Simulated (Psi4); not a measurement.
Single-point calculation of COS

The run: single-point calculation of COS. Method and program: PBE/cc-pVDZ, RKS (Psi4 1.11).

The geometry comes from this level: PBE0-D4/def2-TZVP.

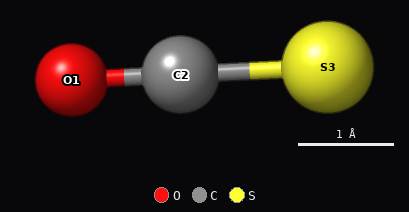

**Figure 1.** The input geometry (ball-and-stick view, seen at a tilt; atoms are numbered from 1 in the order of the input). Bond lengths as drawn: C–O 1.15 Å and C–S 1.56 Å.

### Summary

```json
{"quantity": "outcome", "value": "converged"}
{"quantity": "total energy", "value": "−511.265189 hartree"}
{"quantity": "basis functions", "value": "46"}
{"quantity": "HOMO", "value": "−7.27 eV"}
{"quantity": "LUMO", "value": "−1.46 eV"}
{"quantity": "dipole moment", "value": "0.38 D"}
{"quantity": "hardware", "value": "1 thread of Intel Xeon @ 2.70GHz, 189 GiB of memory available, shared host"}
{"quantity": "wall time", "value": "6.3 s"}
{"quantity": "peak memory", "value": "0.51 GiB"}
```

### The input (input.inp)
```
memory 1600 mb

molecule system {
  0 1
  O      1.74230859     1.29334746     1.10010406
  C      0.18281211     0.13568234     0.11542447
  S     -1.92510180    -1.42902979    -1.21552854
  units au
  symmetry c1
}

set basis cc-pVDZ
set puream true
set scf_type pk
set dft_radial_points 99
set dft_spherical_points 590

e_tot, wfn = energy("pbe", return_wfn=True)
print_variables()
```

Launched with:
```bash
psi4 -i input.inp -o input.out -n 1
```

### What the program printed
```
Psi4 1.11 release

   => Loading Basis Set <=

    Name: CC-PVDZ
    Role: ORBITAL
    Keyword: BASIS

         ---------------------------------------------------------
                                   SCF
                              RKS Reference
                        1 Threads,   1525 MiB Core
         ---------------------------------------------------------

  ==> Geometry <==

    Molecular point group: c1
    Full point group: C_inf_v

    Geometry (in Bohr), charge = 0, multiplicity = 1:

       Center              X                  Y                   Z               Mass
    ------------   -----------------  -----------------  -----------------  -----------------
         O           -0.000026174820     0.000007789002     3.166007330282    15.994914619570
         C           -0.000026174820     0.000007789002     0.988437194521    12.000000000000
         S            0.000022918811    -0.000006820091    -1.954870640882    31.972071174400

  Running in c1 symmetry.

  Rotational constants: A = ************  B =      0.20460  C =      0.20460 [cm^-1]
  Rotational constants: A = ************  B =   6133.72182  C =   6133.72182 [MHz]
  Nuclear repulsion =   79.654995880865258

  Charge       = 0
  Multiplicity = 1
  Electrons    = 30
  Nalpha       = 15
  Nbeta        = 15

  ==> Algorithm <==

  SCF Algorithm Type is PK.
  DIIS enabled.
  MOM disabled.
  Fractional occupation disabled.
  Guess Type is SAD.
  Energy threshold   = 1.00e-06
  Density threshold  = 1.00e-06
  Integral threshold = 1.00e-12

  ==> Primary Basis <==

  Basis Set: CC-PVDZ
    Blend: CC-PVDZ
    Number of shells: 20
    Number of basis functions: 46
    Number of Cartesian functions: 49
    Spherical Harmonics?: true
    Max angular momentum: 2

  ==> DFT Potential <==

   => LibXC <=

    Version 7.1.2

   => Composite Functional: PBE <=

    PBE GGA Exchange-Correlation Functional

    Deriv               =              1
    GGA                 =           TRUE
    Meta                =          FALSE

    Exchange Hybrid     =          FALSE
    MP2 Hybrid          =          FALSE

   => Exchange Functionals <=

    1.0000     XC_GGA_X_PBE

   => Correlation Functionals <=

    1.0000     XC_GGA_C_PBE

   => LibXC Density Thresholds  <==

    XC_GGA_C_PBE:  1.00E-12
    XC_GGA_X_PBE:  1.00E-15

   => Molecular Quadrature <=

    Radial Scheme          =       TREUTLER
    Pruning Scheme         =           NONE
    Nuclear Scheme         =       TREUTLER

    Blocking Scheme        =         OCTREE
    BS radius alpha        =              1
    Pruning alpha          =              1
    Radial Points          =             99
    Spherical Points       =            590
    Total Points           =         162460
    Total Blocks           =           1273
    Max Points             =            256
    Max Functions          =             46
    Weights Tolerance      =       1.00E-15

  ==> Integral Setup <==

  Using in-core PK algorithm.
   Calculation information:
      Number of atoms:                   3
      Number of AO shells:              20
      Number of primitives:             94
      Number of atomic orbitals:        49
      Number of basis functions:        46

      Integral cutoff                 1.00e-12
      Number of threads:                 1

  Performing in-core PK
  Using 1169642 doubles for integral storage.
  We computed 22123 shell quartets total.
  Whereas there are 22155 unique shell quartets.

  ==> DiskJK: Disk-Based J/K Matrices <==

    J tasked:                  Yes
    K tasked:                   No
    wK tasked:                  No
    Memory [MiB]:              936
    Schwarz Cutoff:          1E-12

  Cached 100.0% of DFT collocation blocks in 0.203 [GiB].

  Minimum eigenvalue in the overlap matrix is 6.8754894547E-03.
  Reciprocal condition number of the overlap matrix is 2.0279213292E-03.
    Using symmetric orthogonalization.

  ==> Pre-Iterations <==

  SCF Guess: Superposition of Atomic Densities via on-the-fly atomic UHF (no occupation information).

   -------------------------
    Irrep   Nso     Nmo
   -------------------------
     A         46      46
   -------------------------
    Total      46      46
   -------------------------

  ==> Iterations <==

                        Total Energy        Delta E     RMS |[F,P]|

   @RKS iter SAD:  -511.07695905752598   -5.11077e+02   0.00000e+00
   @RKS iter   1:  -511.12953245515615   -5.25734e-02   1.16189e-02 ADIIS/DIIS
   @RKS iter   2:  -510.45605952664795    6.73473e-01   2.74972e-02 ADIIS/DIIS
   @RKS iter   3:  -511.23192434908674   -7.75865e-01   5.54762e-03 ADIIS/DIIS
   @RKS iter   4:  -511.25307514102752   -2.11508e-02   3.28727e-03 ADIIS/DIIS
   @RKS iter   5:  -511.26240913084138   -9.33399e-03   1.43430e-03 ADIIS/DIIS
   @RKS iter   6:  -511.26517904301221   -2.76991e-03   9.01478e-05 DIIS
   @RKS iter   7:  -511.26518868032343   -9.63731e-06   2.40683e-05 DIIS
   @RKS iter   8:  -511.26518920264459   -5.22321e-07   2.92819e-06 DIIS
   @RKS iter   9:  -511.26518920925025   -6.60566e-09   1.78913e-07 DIIS
  Energy and wave function converged.

  ==> Post-Iterations <==

   Electrons on quadrature grid:
      Ntotal   =   30.0000000544 ; deviation = 5.441e-08

    Orbital Energies [Eh]
    ---------------------

    Doubly Occupied:

       1A    -88.092610     2A    -18.847803     3A    -10.042865
       4A     -7.706796     5A     -5.730526     6A     -5.722275
       7A     -5.722275     8A     -1.053420     9A     -0.753214
      10A     -0.487802    11A     -0.426884    12A     -0.426884
      13A     -0.419345    14A     -0.267047    15A     -0.267047

    Virtual:

      16A     -0.053545    17A     -0.053545    18A      0.036478
      19A      0.174468    20A      0.387183    21A      0.406489
      22A      0.406489    23A      0.454181    24A      0.454181
      25A      0.462291    26A      0.517339    27A      0.517339
      28A      0.611148    29A      0.611148    30A      0.684936
      31A      0.805726    32A      0.882608    33A      0.941945
      34A      0.941945    35A      1.036321    36A      1.036321
      37A      1.164762    38A      1.389068    39A      1.389068
      40A      1.729864    41A      2.489571    42A      2.489571
      43A      2.577131    44A      3.001696    45A      3.001696
      46A      3.362494

    Final Occupation by Irrep:
              A
    DOCC [    15 ]
    NA   [    15 ]
    NB   [    15 ]

  @RKS Final Energy:  -511.26518920925025

   => Energetics <=

    Nuclear Repulsion Energy =             79.6549958808652576
    One-Electron Energy =                -861.9483798489026185
    Two-Electron Energy =                 310.3989156884206295
    DFT Exchange-Correlation Energy =     -39.3707209296335066
    Empirical Dispersion Energy =           0.0000000000000000
    VV10 Nonlocal Energy =                  0.0000000000000000
    Total Energy =                       -511.2651892092502521

Computation Completed

Properties will be evaluated at   0.000000,   0.000000,   0.000000 [a0]

Properties computed using the SCF density matrix

 Multipole Moments:

 ------------------------------------------------------------------------------------
     Multipole            Electronic (a.u.)      Nuclear  (a.u.)        Total (a.u.)
 ------------------------------------------------------------------------------------

 L = 1.  Multiply by 2.5417464519 to convert [e a0] to [Debye]
 Dipole X            :         -0.0000021            0.0000003           -0.0000019
 Dipole Y            :          0.0000006           -0.0000001            0.0000006
 Dipole Z            :         -0.1296017           -0.0192484           -0.1488501
 Magnitude           :                                                    0.1488501

 ------------------------------------------------------------------------------------

	total time  =          4 seconds =       0.07 minutes

  Variable Map:
  ----------------------------------------------------------------------------
  "CURRENT ENERGY"              =>    -511.265189209250
  "CURRENT REFERENCE ENERGY"    =>    -511.265189209250
  "DD SOLVATION ENERGY"         =>       0.000000000000
  "DFT FUNCTIONAL TOTAL ENERGY" =>    -511.265189209250
  "DFT TOTAL ENERGY"            =>    -511.265189209250
  "DFT VV10 ENERGY"             =>       0.000000000000
  "DFT XC ENERGY"               =>     -39.370720929634
  "GRID ELECTRONS ALPHA"        =>      15.000000027205
  "GRID ELECTRONS BETA"         =>      15.000000027205
  "GRID ELECTRONS TOTAL"        =>      30.000000054411
  "NUCLEAR REPULSION ENERGY"    =>      79.654995880865
  "ONE-ELECTRON ENERGY"         =>    -861.948379848903
  "PCM POLARIZATION ENERGY"     =>       0.000000000000
  "PE ENERGY"                   =>       0.000000000000
  "SCF ITERATION ENERGY"        =>    -511.265189209250
  "SCF ITERATIONS"              =>       9.000000000000
  "SCF TOTAL ENERGY"            =>    -511.265189209250
  "TWO-ELECTRON ENERGY"         =>     310.398915688421
  "XC GRID RADIAL POINTS"       =>      99.000000000000
  "XC GRID SPHERICAL POINTS"    =>     590.000000000000
  "XC GRID TOTAL POINTS"        =>  162460.000000000000

  Array Variable Map:
  ----------------------------------------------------------------------------
  "CURRENT DIPOLE"              =>      -0.000001856874 ... -0.148850127676 1 by 3
  "SCF DIPOLE"                  =>      -0.000001856874 ... -0.148850127676 1 by 3
  "SCF TOTAL ENERGIES"          =>    -511.076959057526 ... -511.265189209250 1 by 10

    Psi4 run time: 0:00:04.84
```

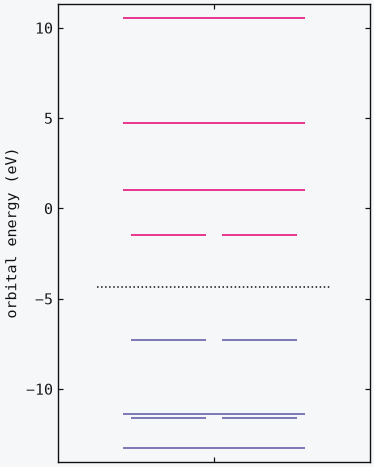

**Figure 2.** Orbital energies near the frontier; the dotted line parts filled from empty levels, and levels within 0.02 eV of each other stand side by side. Highest filled −7.27 eV, lowest empty −1.46 eV, 5.81 eV apart.
